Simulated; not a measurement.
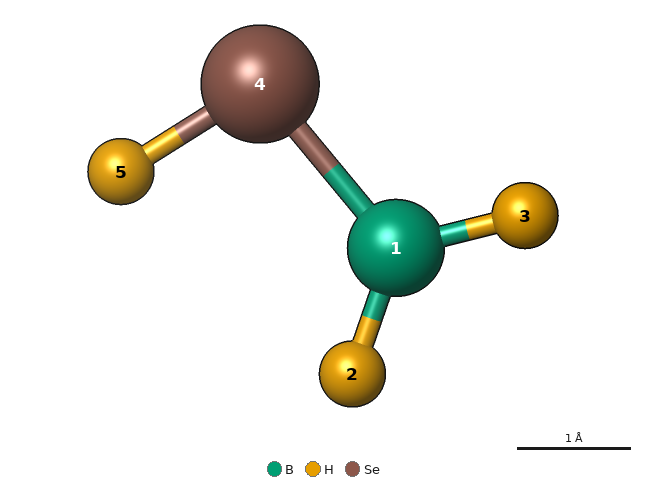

The view is orthographic, and the bar gives the scale. The computed structure is the end point of a PBE0-D4/def2-TZVP optimisation.

Write Cartesian coordinates in Å in the frame of the picture: x to the right, y up, z towards the viewer, origin at the mean of the atomic positions.

```xyz
5
BH3Se
B    0.58  -0.26   0.05
H    0.19  -1.38   0.00
H    1.73   0.03   0.17
Se  -0.63   1.20  -0.04
H   -1.87   0.42  -0.17
```

Time and hardware: the PBE0-D4/def2-TZVP relaxation behind this (5 atoms in its input) needed 3 s of wall time on 4 threads of Arm Neoverse V2. The host was shared with other jobs. The program was a development build.
